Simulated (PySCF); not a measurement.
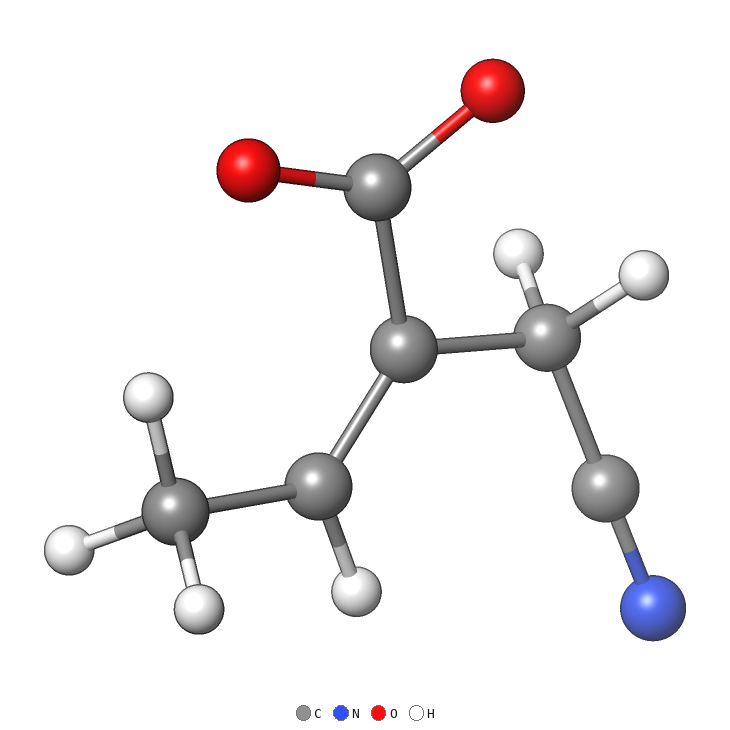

Charge −1, singlet. Computed geometry: PBE0-D3(BJ)/def2-SVP optimisation. No frequency run is at hand to confirm it as a minimum. Properties computed with CAM-B3LYP/def2-SVPD in cyclohexane (IEF-PCM) (PySCF 2.14.0).

Computed properties:

The species is C6H6NO2(-) (`C/C=C(/CC#N)C(=O)[O-]`).
- HOMO energy (Kohn–Sham orbital): −5.96 eV
- mean static polarisability: 100.8 bohr³

The TDDFT CAM-B3LYP/def2-SVPD run behind this (15 atoms in its input) took 64 s (wall time) on one thread (processor not recorded).
